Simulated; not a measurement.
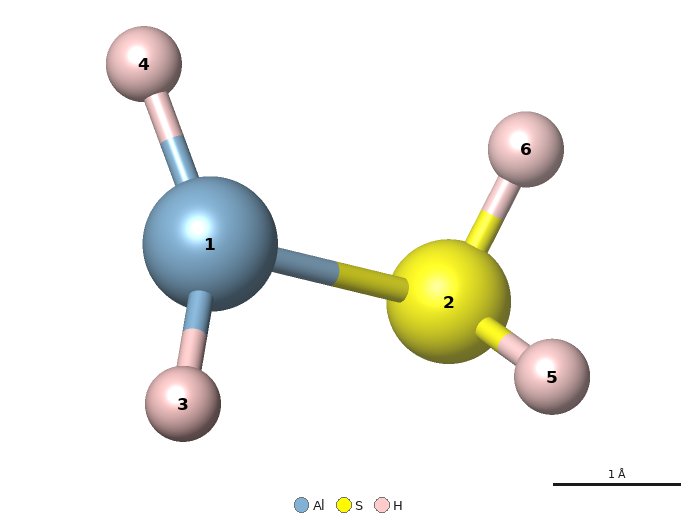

The view is orthographic, and the bar gives the scale. Charge +1, singlet. Computed geometry: PBE0-D4/def2-TZVP optimisation. No frequency run is at hand to confirm it as a minimum.

Reconstruct the coordinates (Å) as seen: x to the right, y up, z towards the viewer, origin at the mean of the atomic positions.

```xyz
6
AlH4S
Al  -1.06   0.10   0.47
S    0.83  -0.36  -0.97
H   -1.27  -1.16   1.36
H   -1.58   1.52   0.11
H    1.64  -0.95  -0.07
H    1.44   0.85  -0.91
```

The PBE0-D4/def2-TZVP relaxation behind this (6 atoms in its input) took 22 s of wall time on 2 threads of Arm Neoverse V1. The host was shared, and the program was a development build.
